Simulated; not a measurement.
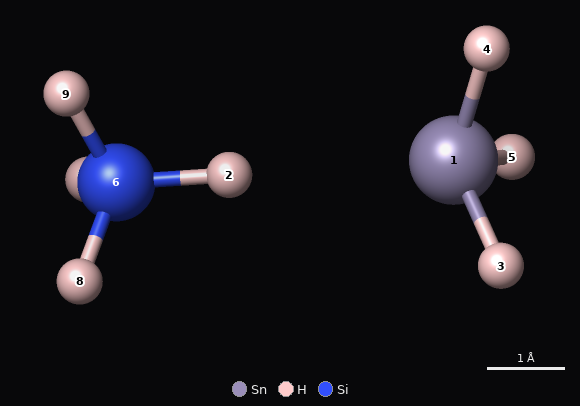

This is the input geometry for a relaxation of SnSiH₇ (multiplicity 2). A ball-and-stick model, seen at a tilt.

The run was meant to prepare an end point of a later path (reaction) calculation, from a guessed geometry; whether the relaxed structure still is that end point isn't judged here.

The calculation used UKS PBE-D4/def2-SVP.

The input:
```yaml
crystal:
  periodic: [false, false, false]
  atoms:
    - { symbol: Sn, position_ang: [0.000687, -1.0e-06, -0.39905] }
    - { symbol: H, position_ang: [-0.000404, 1.0e-06, 2.541947] }
    - { symbol: H, position_ang: [1.637067, 6.0e-06, -1.006489] }
    - { symbol: H, position_ang: [-0.817663, 1.417203, -1.006155] }
    - { symbol: H, position_ang: [-0.817652, -1.41721, -1.006157] }
    - { symbol: Si, position_ang: [-0.000136, 0.0, 4.021431] }
    - { symbol: H, position_ang: [-0.76557, -1.192255, 4.522976] }
    - { symbol: H, position_ang: [1.415251, -0.066847, 4.522538] }
    - { symbol: H, position_ang: [-0.64978, 1.259103, 4.522957] }
magnetization:
  spin_polarized: true
  initial_magnetization: 1
basis:
  gaussian: { orbitals: def2-SVP }
hamiltonian:
  xc: pbe
  dispersion: d4
relax:
  f_tol: 0.03
  max_steps: 50
```

Launched with:
```bash
dft run input.yaml --threads 2 --pin off --max-ram 3072MiB --backend cpu --events-out ev --progress --plain --runs-dir out
```

Where does the relaxation end?

Answer. Sn1 moves most after the best rigid fit: 0.14 Å. By element the largest moves are Sn 0.14 Å, H 0.13 Å, Si 0.11 Å. Some distances before and after: H2–Si6 1.479 → 1.509 Å. After 2 geometry steps the energy has fallen by 0.31 kcal/mol. The largest force component goes from 0.61 to 0.013 eV/Å. Cost: 5.8 s on 2 threads of Arm Neoverse V2 (shared host), peak memory 0.15 GiB.

The structure at the end:

```xyz
9

Sn    0.0007    0.0000   -0.5374
H    -0.0004    0.0000    2.6267
H     1.6351    0.0000   -1.1391
H    -0.8167    1.4155   -1.1388
H    -0.8166   -1.4155   -1.1388
Si   -0.0001    0.0000    4.1361
H    -0.7660   -1.1929    4.6352
H     1.4160   -0.0669    4.6348
H    -0.6502    1.2598    4.6352
```

After the run, drawn alike:

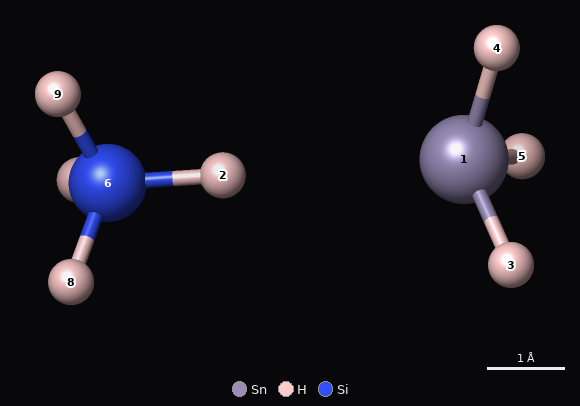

Limits of the set-up: the start holds two separate molecules, 2.9 Å apart at their closest, whose relative position is a soft coordinate.
